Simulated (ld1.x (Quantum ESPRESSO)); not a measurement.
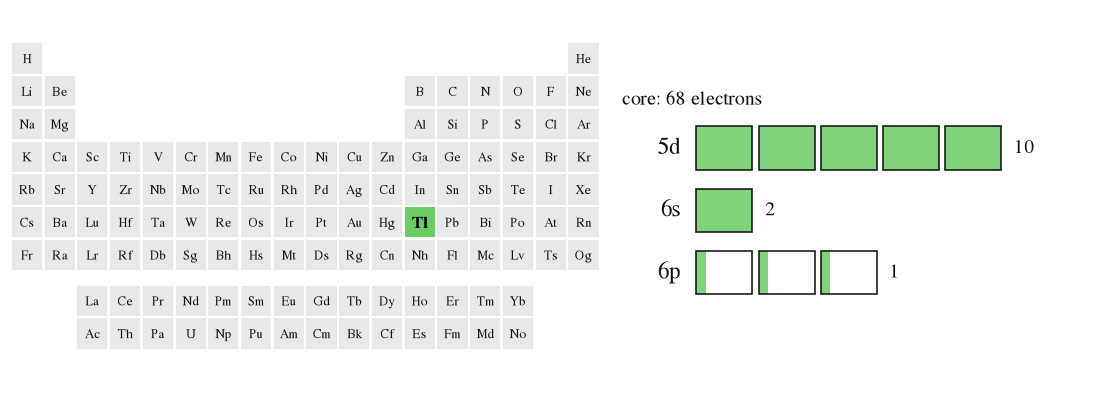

**Figure 1.** Left, the place of thallium in the periodic table; right, the valence shells of the reference configuration: a box for each of the 2l + 1 orbitals, shaded by the share of the shell that is filled, with the electron count at the right. The shells are those of the unaltered input.

**Run report: Tl, pseudopotential generation**

- system: thallium (Tl, Z = 81), core [Xe] 4f14, reference valence 5d10 6s2 6p1, valence charge 13. (This line and the method describe the unaltered input from which the odd one was made.)
- method: TM semilocal potential, PBEsol, scalar-relativistic, made with ld1.x (Quantum ESPRESSO) 7.5

**The input**
```
 &input
   title='Tl', zed=81., rel=1, dft='PBESOL', iswitch=3,
   config='[Xe] 4f14 5d10 6s2 6p1',
   nld=3, rlderiv=3.35, eminld=-3.0, emaxld=5.0, deld=0.02
 /
 &inputp
   pseudotype=1, tm=.true., lloc=0,
   nlcc=.true.,
   file_pseudopw='Tl.pp', file_wfcaegen='ae.wfc', file_wfcncgen='nc.wfc'
 /
3
6P  2  1   1.00   0.00  3.10  3.10  0.0
5D  3  2  10.00   0.00  1.50  1.50  0.0
6S  1  0   3.00   0.00  1.90  1.90  0.0
 &test
   configts(1)='5d10 6s2 6p1'
 /
```

Launched with:
```bash
ld1.x < Tl.in > Tl.out
```

**The program's output**
```
     Program LD1 v.7.5

 %%%%%%%%%%%%%%%%%%%%%%%%%%%%%%%%%%%%%%%%%%%%%%%%%%%%%%%%%%%%%%%%%%%%%%%%%%%%%%
     Error in routine read_psconfig (3):
     occupations (l) wrong
 %%%%%%%%%%%%%%%%%%%%%%%%%%%%%%%%%%%%%%%%%%%%%%%%%%%%%%%%%%%%%%%%%%%%%%%%%%%%%%

     stopping ...
```

**What the run reported**

- outcome: refused by the program
- hardware: 1 CPU thread, shared host

**What went wrong**

This input holds a deliberate fault: occupation of 6S in the list raised by one against config. The generator stopped with the message “read_psconfig: occupations (l) wrong”.

Timing: the run behind this lasted 0.62 s of wall time on one thread (processor not recorded).
